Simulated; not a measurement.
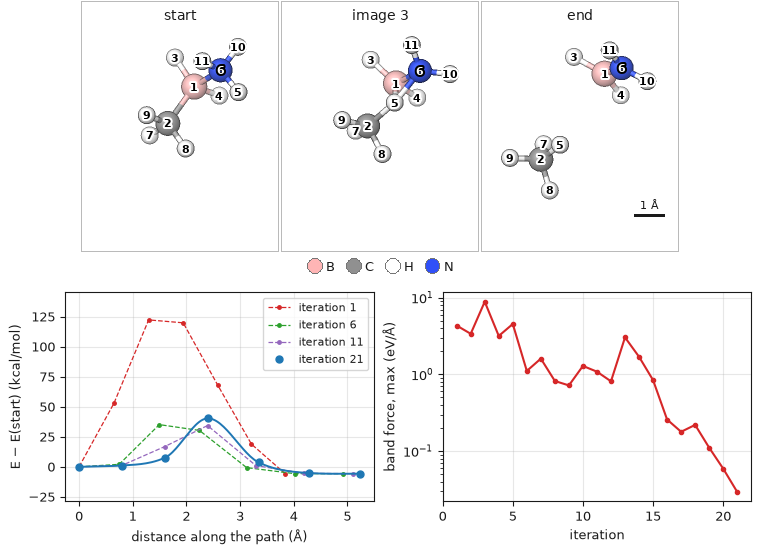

A search for the minimum-energy path of CH₈BN by the nudged elastic band. Images are numbered from 0 (start) to 6 (end). The plot follows the band through its iterations. A ball-and-stick model, seen from a free direction.

All numbers below come from an electronic-structure code, RKS PBE0-D4/def2-SVP.

Input file:
```yaml
crystal:
  periodic: [false, false, false]
  atoms:
    - {symbol: B, position_ang: [-0.556713, -0.147461, -0.403926]}
    - {symbol: C, position_ang: [0.732937, 0.677930, -0.887941]}
    - {symbol: H, position_ang: [-0.708483, -1.219547, -0.961068]}
    - {symbol: H, position_ang: [-1.588415, 0.498753, -0.375471]}
    - {symbol: H, position_ang: [-0.186978, 0.273219, 1.746320]}
    - {symbol: N, position_ang: [-0.306673, -0.556967, 1.173439]}
    - {symbol: H, position_ang: [0.616103, 0.974599, -1.934553]}
    - {symbol: H, position_ang: [0.895456, 1.607563, -0.325799]}
    - {symbol: H, position_ang: [1.666791, 0.101613, -0.838780]}
    - {symbol: H, position_ang: [-1.093217, -1.083786, 1.538100]}
    - {symbol: H, position_ang: [0.529191, -1.126016, 1.269577]}
basis:
  gaussian: {orbitals: def2-SVP}
hamiltonian: {xc: pbe0, dispersion: d4}
neb:
  images: 5
  climbing: true
  max_iterations: 40
  initial_path: idpp
  final_atoms:
    - {symbol: B, position_ang: [-1.274586, -0.997577, 0.016736]}
    - {symbol: C, position_ang: [1.383539, 1.330690, -0.814982]}
    - {symbol: H, position_ang: [-0.756323, -1.706971, -0.796286]}
    - {symbol: H, position_ang: [-2.005036, -0.102786, -0.297323]}
    - {symbol: H, position_ang: [1.207082, 0.888179, 0.165209]}
    - {symbol: N, position_ang: [-1.025081, -1.221437, 1.360867]}
    - {symbol: H, position_ang: [0.633684, 0.964357, -1.515770]}
    - {symbol: H, position_ang: [1.314088, 2.415916, -0.742831]}
    - {symbol: H, position_ang: [2.376691, 1.052447, -1.167083]}
    - {symbol: H, position_ang: [-1.428966, -0.666631, 2.096248]}
    - {symbol: H, position_ang: [-0.425090, -1.956287, 1.695117]}
```

Run as
```bash
dft run in.yaml --threads 2 --pin off --events-out ev --progress --plain --max-ram 4352MiB
```

### How did the profile develop, and is the result final?

The run is converged, with reservations. The band converged in 21 iterations. The largest component of the band force went from 4.3 to 0.029 eV/Å. The climbing image converged on the top of the path. The largest force component is 0.27 eV/Å at the start and 0.28 eV/Å at the end; unless such forces sit on atoms held in place, that end is no minimum, and the barrier measured from it can be far off. The first iteration put the highest image at 122.3 kcal/mol. The energy climbs by 40.3 kcal/mol to image 3 and then falls by 46.0 kcal/mol, so the end point sits at −5.7 kcal/mol.

The run took 2.8 min on 2 threads of Arm Neoverse V1, with other jobs on the host.
